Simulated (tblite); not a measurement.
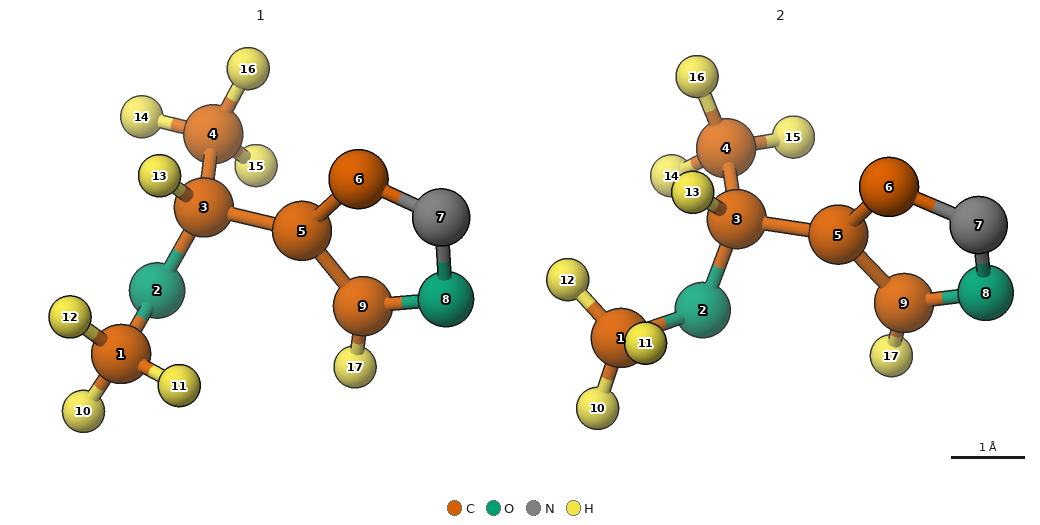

Two geometries of C6H8NO2 (multiplicity 2), drawn at one scale. One is the start of a relaxation, the other its converged end. The picture is a ball-and-stick view, seen at a tilt.

These are results of GFN2-xTB geometry optimisation, gas phase in tblite 0.8.0, not measurements. 

Q: Which one is relaxed?

A: Structure 1 is the relaxed one. The largest moves after the best rigid fit, 1.04 Å, are those of H11 and H12. By element the largest moves are H 1.04 Å, O 0.48 Å, C 0.36 Å, N 0.28 Å. Near-neighbour distances that change, for instance: N7–O8 1.284 → 1.369 Å, C6–N7 1.346 → 1.279 Å, C4–H16 1.142 → 1.086 Å, C3–C4 1.479 → 1.530 Å. Among the angles between lasting bonds that change: O8–C9–H17 125.6° → 117.5°, O2–C1–H12 105.4° → 111.1°, O2–C1–H11 106.3° → 112.0°. Among other motions, torsion angles change about O2–C3 by about 45°, C3–C4 by about 40°. The energy falls by 68.4 kJ/mol in 131 geometry steps.

Run time: the GFN2-xTB geometry optimisation behind this (17 atoms in its input) needed 0.86 s of wall time on one thread of Arm Neoverse V1, with a peak memory of 0.18 GiB. The host was shared with other jobs.
